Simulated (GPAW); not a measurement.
# Eigenchannels: CO in line between two Mo chains

The transmission of CO in line between two Mo chains is taken apart here into eigenchannels, independent ways through the junction (PBE in GPAW, DZP basis). They are numbered by size at each energy, so that one number can stand for different waves at different energies. Both spins are treated alike.

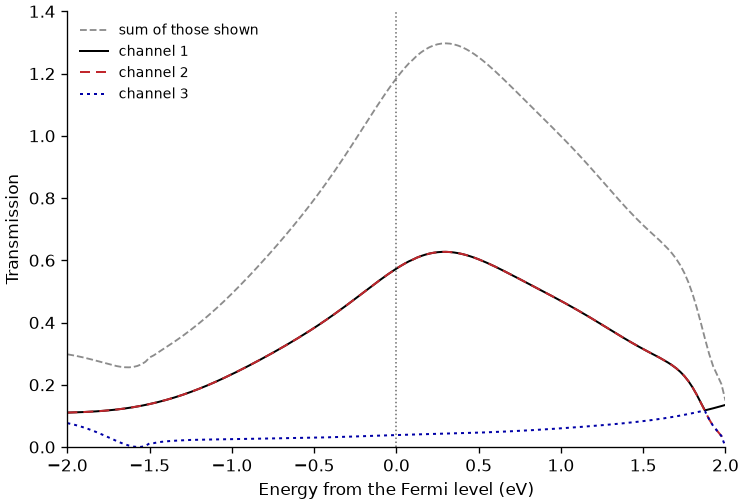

At the Fermi level channel 1, channel 2 and channel 3 pass 0.57, 0.57 and 0.04 of an electron wave for each spin. In this window channel 2 passes more than a tenth only up to 1.88 eV. The leads are straight, evenly spaced chains, which a free chain of such atoms needn't be.

Unless a measurement is named, the values are calculated.

Run time: 8.3 min on 1 thread of Arm Neoverse V1, shared host (GPAW, transmission, PBE, LCAO, Mo16CO, 18 atoms, k-mesh 1×1×2, basis dzp, transverse mesh 1×1).
